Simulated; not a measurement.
## A small benchmark: atomisation enthalpy at 298 K

10 molecules with two or more fluorines; the atomisation enthalpy at 298 K in kJ/mol, computed less measured. Shapes, held fixed at every level: PBE0-D4/def2-TZVP. Flexible molecules stand in one conformer, not always the lowest. Thermal terms are harmonic and unscaled (PBE0-D4/def2-TZVP); the spin-orbit lowering of the free atoms is taken from their spectra. Programs: an electronic-structure code. Measured values: Active Thermochemical Tables, CRC Handbook of Chemistry and Physics, NIST-JANAF tables.

Levels: A = PBE-D4/def2-TZVPP; B = BHLYP-D4/def2-TZVPP; C = B2PLYP/def2-TZVPP; D = CCSD(T)/def2-TZVPP.

| molecule | from tabulated heats | A | B | C | D |
| --- | --- | --- | --- | --- | --- |
| SF2 (sulfur difluoride) | 732 | +60 | -107 | -26 | -57 |
| CH2F2 (SMILES FCF) | 1763 | +58 | -92 | -19 | -48 |
| PF5 (pentafluorophosphorane) | 2308 | +46 | -199 | -61 | -108 |
| C2Br2F4 (1,2-dibromotetrafluoroethane) | 2764 | +212 | -222 | -44 | -86 |
| C2Cl3F3 (1,1,2-trichlorotrifluoroethane) | 2753 | +195 | -227 | -64 | -109 |
| C2Cl4F2 (1,1,1,2-tetrachloro-2,2-difluoroethane) | 2568 | +224 | -180 | -34 | -72 |
| C2H2F3I (1,1,1-trifluoro-2-iodoethane) | 2859 | +132 | -170 | -43 | -82 |
| C2H4F2 (1,1-difluoroethane) | 2965 | +84 | -113 | -28 | -73 |
| C2HBrClF3 (1-bromo-2-chloro-1,1,2-trifluoroethane) | 2768 | +174 | -192 | -45 | -88 |
| C2HF3O2 (trifluoroacetic acid) | 3420 | +196 | -266 | -50 | -123 |

(1) Sum up the errors.

Results:

(1) 
| level | kind | mean error | mean absolute error | worst case |
| --- | --- | --- | --- | --- |
| PBE-D4/def2-TZVPP | GGA | +138.1 | 138.1 | C2Cl4F2 |
| BHLYP-D4/def2-TZVPP | global hybrid | -176.8 | 176.8 | C2HF3O2 |
| B2PLYP/def2-TZVPP | double hybrid | -41.4 | 41.4 | C2Cl3F3 |
| CCSD(T)/def2-TZVPP | coupled cluster or CI | -84.6 | 84.6 | C2HF3O2 |

On this set B2PLYP/def2-TZVPP has the smallest mean absolute error and BHLYP-D4/def2-TZVPP the largest. PBE-D4/def2-TZVPP is too high in 10 of 10; BHLYP-D4/def2-TZVPP is too low in 10 of 10; B2PLYP/def2-TZVPP is too low in 10 of 10; CCSD(T)/def2-TZVPP is too low in 10 of 10. The heats of SF2 (sulfur difluoride), PF5 (pentafluorophosphorane), C2Cl3F3 (1,1,2-trichlorotrifluoroethane), C2H2F3I (1,1,1-trifluoro-2-iodoethane), C2HBrClF3 (1-bromo-2-chloro-1,1,2-trifluoroethane), C2HF3O2 (trifluoroacetic acid) come from older tables and can be uncertain by 10 kJ/mol or more. The molecules' own spin-orbit lowering is left out, so errors for iodides read a little too negative. Heats of the atoms come from ATcT where it has them. The tabulated values of C2Br2F4, C2Cl4F2 are in doubt (older tables, estimates, or at odds with other calculations) and kept here. Over the 8 molecules whose values aren't doubted the mean absolute errors are A 118.1; B 170.8; C 42.0; D 86.0. Correlated wave functions converge slowly with the basis. For atoms past krypton def2 sets carry core potentials with scalar relativity. Relativity is left out for Br. Outer-core shells of Br, I are correlated, in sets that cover them unevenly. The set is small.

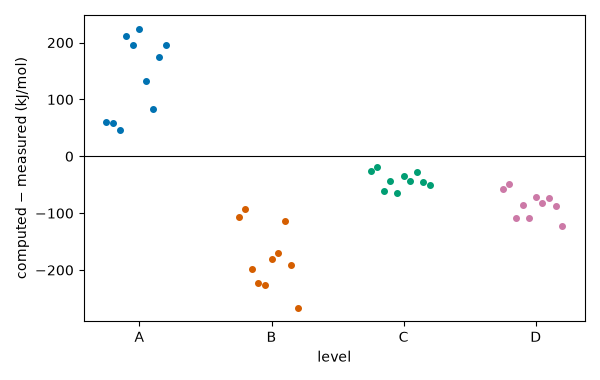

Errors of each level, one point a molecule.

Time and hardware: 50 timed runs behind this (inputs of 3 to 8 atoms) took 0.45 s to 4.8 min of wall time each (median 4.1 s), on 2 to 4 threads of various AMD EPYC, Arm Neoverse and Intel Xeon processors (where recorded), plus one NVIDIA H100 GPU for 17 of the runs. Of these: PBE-D4/def2-TZVPP single point (10 runs), 0.5 to 4.7 s each on 2 to 4 threads, plus one NVIDIA H100 GPU for 3 of the runs; BHLYP-D4/def2-TZVPP single point (10 runs), 0.45 to 8.5 s each on 2 to 4 threads, plus one NVIDIA H100 GPU for 3 of the runs; CCSD(T)/def2-TZVPP single point (10 runs), 1.3 s to 4.8 min each on 2 to 4 threads, plus one NVIDIA H100 GPU for 4 of the runs; PBE0-D4/def2-TZVP vibrational analysis (10 runs), 2.9 s to 2.1 min each on 2 to 4 threads, plus one NVIDIA H100 GPU for 4 of the runs. Launch command of the longest: `dft run in.yaml --threads 4 --pin off --events-out ev --progress --plain --max-ram 10444MiB`. This isn't a like-for-like benchmark. Some hosts and some GPUs were shared, and the program was a development build.
